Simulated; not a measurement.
System: CH$_{3}$F$_{2}$OSi (SMILES [CH2][Si](O)(F)F) (doublet).

```xyz
8

C    -1.9449   -2.1241   -0.2626
F     0.8679   -1.9662   -0.7016
F    -0.5064    0.0425   -1.4336
O    -0.7482   -2.2336   -2.8162
Si   -0.5724   -1.5717   -1.3269
H    -2.7309   -2.7878   -0.6359
H    -2.0373   -1.8165    0.7838
H    -0.0940   -2.0306   -3.4953
```

Geometry: B3LYP-D3(BJ)/def2-SVP.

Method: isolated molecule in a Gaussian basis; Kohn-Sham density functional theory, functional PBE0.

Question: What can the converged electron density, electron localisation function and spin density tell about the bonding?

Answer: Si–O (1.64 Å): the density is about 1.2 e/Å³ at the midpoint; the ELF peaks at about 0.90 between the atoms, as expected for a polar covalent bond.
C–Si (1.82 Å): the density is about 1.1 e/Å³ at the midpoint; the ELF peaks at about 0.95 between the atoms: a shared electron pair.
O–H (0.96 Å): the density is about 3.7 e/Å³ at the midpoint; the ELF climbs to about 1 towards the hydrogen, as it does in any bond to H (a covalent bond by its length).
C–H (1.09 Å): the density is about 2 e/Å³ at the midpoint; the ELF climbs to about 1 towards the hydrogen: a covalent bond by its length.
The unpaired spin (1 electron) lies mostly on C1 (about 0.8) and Si5 (about 0.1), in electrons by Hirshfeld's partition.

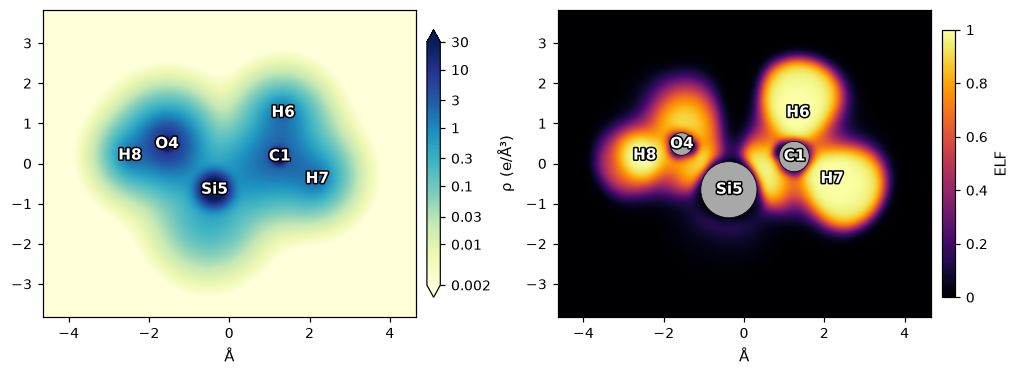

Computed electron density and electron localisation function on the plane of atoms Si5, C1 and H7, in this order. Grey discs cover the atomic cores in the ELF map. 

Time and hardware: the run behind this (8 atoms in its input) took 11 s (wall time) on 2 threads of Arm Neoverse V2. Launch command: `dft run input.yaml --threads 2 --pin off --max-ram 4350MiB --events-out events.jsonl --progress --plain --runs-dir runs`. The host was shared, and the program was a development build.
